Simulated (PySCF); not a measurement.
# Geometry relaxation, with input and output: C$_{2}$H$_{6}$BNSi

- system: C$_{2}$H$_{6}$BNSi
- method: PBE0-D3(BJ)/def2-SVP geometry optimisation, gas phase (PySCF 2.14.0)

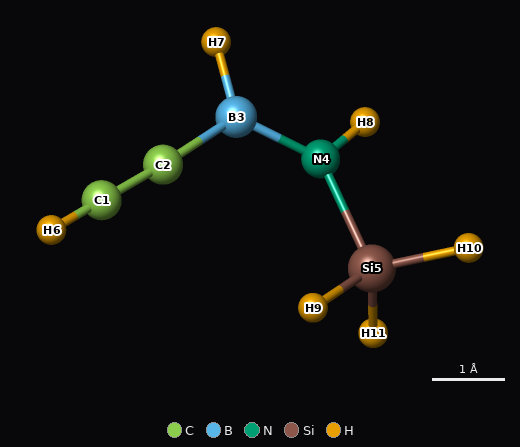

The structure as given in the input (ball-and-stick view, seen at a tilt; atoms are numbered from 1 in the order of the input).

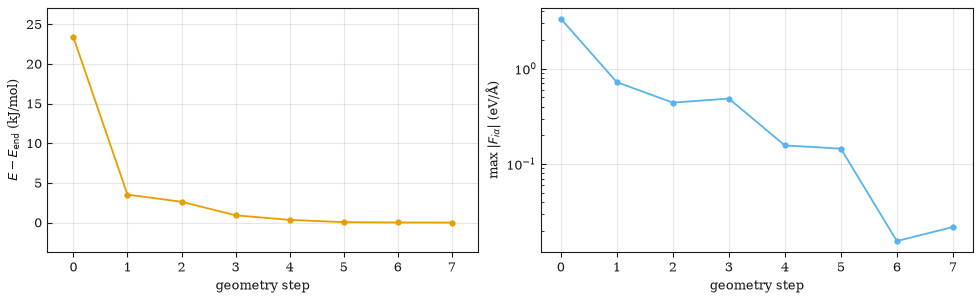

Progress of the relaxation, step by step (steps are counted from 0).

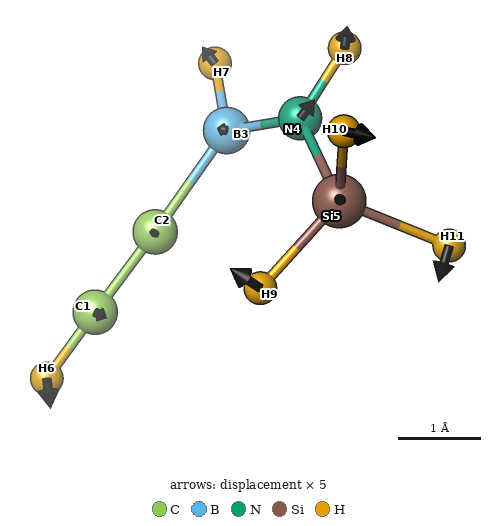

The starting structure with the displacements as black arrows, magnified 5 times (ball-and-stick view, seen at a tilt). The two geometries are laid on each other by the best rigid fit. The atom that moves furthest after the best rigid fit is H9 (0.098 Å). By element the largest moves are H 0.098 Å, N 0.060 Å, C 0.035 Å, B 0.027 Å, Si 0.023 Å. Among the contacts that change: C1–H6 1.014 → 1.075 Å, B3–N4 1.347 → 1.406 Å, Si5–H10 1.450 → 1.494 Å, B3–H7 1.186 → 1.211 Å. Among the angles that change: Si5–N4–H8 111.5° → 115.7°, B3–N4–Si5 133.1° → 129.5°, H9–Si5–H10 113.4° → 110.7°. Over 7 geometry steps the energy falls by 23.4 kJ/mol. Largest force component: 3.4 eV/Å at the start, 0.022 eV/Å at the end. (Atoms are counted from 1 in the order of the input.)

These pictures come from the run below.

## Input file
```
{"job": {"xc": "PBE0", "basis": "def2-SVP", "d3": "d3bj", "grid": 1, "shake": 0.01, "kind": "geom"}, "charge": 0, "multiplicity": 1}
C      2.453300    -0.800900     0.737250
C      1.635360     0.041200     0.345960
B      0.674010     1.124460    -0.143430
N     -0.623340     0.842690    -0.373640
Si    -1.589790    -0.630410    -0.203980
H      3.116570    -1.492830     1.066650
H      1.110500     2.214520    -0.313490
H     -1.193520     1.630310    -0.693090
H     -0.676550    -1.737780     0.015800
H     -2.373190    -0.760850    -1.417550
H     -2.495230    -0.456260     0.963850
```

The first line tells a small driver script what to run in PySCF; the rest is the geometry in Å.

Command:
```bash
OMP_NUM_THREADS=1 python <driver script> task.json out
```

## Log
```
step   0  E = -448.37339386  max force = 0.065260
step   1  E = -448.38095427  max force = 0.014047
step   2  E = -448.38129510  max force = 0.008564
step   3  E = -448.38194609  max force = 0.009448
step   4  E = -448.38216580  max force = 0.003043
step   5  E = -448.38227427  max force = 0.002818
step   6  E = -448.38229032  max force = 0.000302
step   7  E = -448.38229458  max force = 0.000424
optimisation converged
```

## Trajectory as extended XYZ (Å, eV, eV/Å), 8 frames, from step=0 to step=7
```
11
Properties=species:S:1:pos:R:3:forces:R:3 step=0 energy=-12200.86150
C     2.4533   -0.8009    0.7372   -3.2633   3.3558  -1.5509
C     1.6354    0.0412    0.3460    1.6174  -1.5359   0.7238
B     0.6740    1.1245   -0.1434    2.2309  -0.0924   0.5301
N    -0.6233    0.8427   -0.3736   -2.9693  -0.0577  -0.6801
Si   -1.5898   -0.6304   -0.2040    0.3976   0.7310   0.6451
H     3.1166   -1.4928    1.0667    1.9495  -2.0281   0.9510
H     1.1105    2.2145   -0.3135    0.1362   0.6008  -0.1178
H    -1.1935    1.6303   -0.6931    0.2103  -0.1204   0.0691
H    -0.6765   -1.7378    0.0158    0.3319  -0.5899   0.0424
H    -2.3732   -0.7609   -1.4176   -0.4904  -0.1843  -0.6576
H    -2.4952   -0.4563    0.9638   -0.1507  -0.0790   0.0449
11
Properties=species:S:1:pos:R:3:forces:R:3 step=1 energy=-12201.06723
C     2.2912   -0.8859    0.7846    0.7223  -0.2057   0.1009
C     1.6696    0.0616    0.3391   -0.3678  -0.1205   0.0680
B     0.7358    1.1710   -0.1597   -0.3339  -0.1025  -0.0698
N    -0.6346    0.9066   -0.4019    0.4482   0.0204   0.1129
Si   -1.5386   -0.5944   -0.2031   -0.0610   0.0690  -0.0128
H     2.9611   -1.6601    1.1516   -0.3906   0.2552  -0.1128
H     1.1655    2.2838   -0.3417   -0.0048   0.0808  -0.0336
H    -1.1805    1.7031   -0.7144   -0.0038   0.0677  -0.0299
H    -0.6008   -1.7252   -0.0108    0.0344  -0.0277  -0.0312
H    -2.3721   -0.7887   -1.4263   -0.0233  -0.0382  -0.0101
H    -2.4593   -0.4962    0.9688   -0.0197   0.0015   0.0183
11
Properties=species:S:1:pos:R:3:forces:R:3 step=2 energy=-12201.07651
C     2.4246   -0.8437    0.8087    0.2611   0.1832  -0.0867
C     1.7237    0.0482    0.3617   -0.4404  -0.3096   0.0721
B     0.7373    1.1096   -0.1451    0.0456   0.1503  -0.0480
N    -0.6291    0.8652   -0.3893    0.0952  -0.0750   0.0547
Si   -1.6164   -0.5878   -0.2247    0.0348   0.0341   0.0296
H     3.1234   -1.5739    1.1811   -0.1082  -0.0075   0.0065
H     1.1461    2.2306   -0.3443    0.0310   0.0415  -0.0046
H    -1.1425    1.6858   -0.6995    0.0164   0.0115  -0.0188
H    -0.7364   -1.7701   -0.0543    0.0467  -0.0150  -0.0048
H    -2.4551   -0.7245   -1.4539    0.0086  -0.0098   0.0061
H    -2.5383   -0.4639    0.9458    0.0091  -0.0038  -0.0060
11
Properties=species:S:1:pos:R:3:forces:R:3 step=3 energy=-12201.09422
C     2.3767   -0.8528    0.8008   -0.1856   0.4858  -0.2262
C     1.6660    0.0358    0.3610   -0.0037  -0.2237   0.1178
B     0.7277    1.1359   -0.1523    0.2706   0.0679   0.0138
N    -0.6290    0.8869   -0.3940   -0.3087   0.0949  -0.0837
Si   -1.5781   -0.5891   -0.2162    0.0242  -0.0687   0.0327
H     3.0389   -1.5995    1.1781    0.1750  -0.2718   0.1282
H     1.1565    2.2532   -0.3557    0.0031  -0.0772   0.0317
H    -1.1509    1.7021   -0.7089    0.0067  -0.0628  -0.0050
H    -0.6531   -1.7427   -0.0602   -0.0236   0.0292  -0.0028
H    -2.4291   -0.7630   -1.4333    0.0187   0.0261   0.0139
H    -2.4882   -0.4910    0.9671    0.0236   0.0002  -0.0205
11
Properties=species:S:1:pos:R:3:forces:R:3 step=4 energy=-12201.10020
C     2.3756   -0.8493    0.7992    0.0073   0.1476  -0.0577
C     1.6461    0.0240    0.3652   -0.1034  -0.0453   0.0199
B     0.7165    1.1297   -0.1522    0.1565   0.1308  -0.0067
N    -0.6447    0.9025   -0.4032   -0.1201  -0.0382  -0.0145
Si   -1.5692   -0.5869   -0.2141   -0.0360  -0.0333  -0.0072
H     3.0375   -1.6021    1.1791    0.0658  -0.1074   0.0467
H     1.1620    2.2396   -0.3485    0.0173  -0.0301   0.0144
H    -1.1665    1.7144   -0.7241    0.0305  -0.0407   0.0020
H    -0.6250   -1.7238   -0.0615   -0.0182   0.0161  -0.0010
H    -2.4220   -0.7741   -1.4266   -0.0042   0.0082   0.0018
H    -2.4731   -0.4985    0.9729    0.0046  -0.0076   0.0024
11
Properties=species:S:1:pos:R:3:forces:R:3 step=5 energy=-12201.10315
C     2.4057   -0.8267    0.8016    0.1394  -0.1449   0.0795
C     1.6445    0.0209    0.3740   -0.0711   0.0782  -0.0347
B     0.7174    1.1249   -0.1491   -0.0215  -0.0274   0.0150
N    -0.6460    0.8905   -0.4024    0.0231  -0.0118   0.0044
Si   -1.5859   -0.5910   -0.2168    0.0159   0.0266  -0.0149
H     3.0772   -1.5780    1.1829   -0.0516   0.0632  -0.0372
H     1.1682    2.2311   -0.3437   -0.0051   0.0081  -0.0073
H    -1.1627    1.7006   -0.7305   -0.0243   0.0286  -0.0215
H    -0.6534   -1.7362   -0.0709    0.0089  -0.0168   0.0063
H    -2.4407   -0.7614   -1.4296   -0.0095   0.0026  -0.0042
H    -2.4869   -0.4992    0.9709   -0.0041  -0.0064   0.0147
11
Properties=species:S:1:pos:R:3:forces:R:3 step=6 energy=-12201.10359
C     2.4160   -0.8217    0.8040   -0.0080  -0.0074   0.0060
C     1.6439    0.0189    0.3783    0.0061  -0.0052   0.0078
B     0.7141    1.1204   -0.1462   -0.0006   0.0015  -0.0024
N    -0.6489    0.8895   -0.4036    0.0041  -0.0078   0.0016
Si   -1.5893   -0.5912   -0.2181    0.0022   0.0077  -0.0049
H     3.0917   -1.5682    1.1825   -0.0030   0.0155  -0.0107
H     1.1658    2.2261   -0.3438   -0.0011   0.0042   0.0011
H    -1.1638    1.7004   -0.7352    0.0003  -0.0017  -0.0065
H    -0.6569   -1.7379   -0.0737    0.0009  -0.0030   0.0022
H    -2.4466   -0.7598   -1.4299   -0.0034   0.0023   0.0015
H    -2.4886   -0.5010    0.9718    0.0025  -0.0063   0.0044
11
Properties=species:S:1:pos:R:3:forces:R:3 step=7 energy=-12201.10370
C     2.4170   -0.8183    0.8058   -0.0218   0.0095  -0.0058
C     1.6430    0.0204    0.3799    0.0112  -0.0037   0.0047
B     0.7129    1.1206   -0.1470   -0.0017   0.0043   0.0061
N    -0.6496    0.8882   -0.4050   -0.0007   0.0004  -0.0040
Si   -1.5888   -0.5930   -0.2183   -0.0012  -0.0011   0.0017
H     3.0951   -1.5624    1.1830    0.0092  -0.0014   0.0004
H     1.1634    2.2270   -0.3444   -0.0006  -0.0001  -0.0006
H    -1.1652    1.6983   -0.7377    0.0035  -0.0064  -0.0045
H    -0.6559   -1.7400   -0.0774   -0.0006   0.0006  -0.0016
H    -2.4503   -0.7597   -1.4275   -0.0010   0.0019   0.0024
H    -2.4842   -0.5056    0.9750    0.0037  -0.0040   0.0014
```

## Key numbers

```json
{"quantity": "outcome", "value": "converged"}
{"quantity": "total energy", "value": "−448.382295 hartree"}
{"quantity": "dipole moment", "value": "1.16 D"}
{"quantity": "point group", "value": "C1"}
{"quantity": "hardware", "value": "1 CPU thread, shared host"}
{"quantity": "wall time", "value": "18 s"}
{"quantity": "peak memory", "value": "0.43 GiB"}
```

Hardware used: one thread of Intel Xeon 6975P-C. The machine was shared with other jobs.
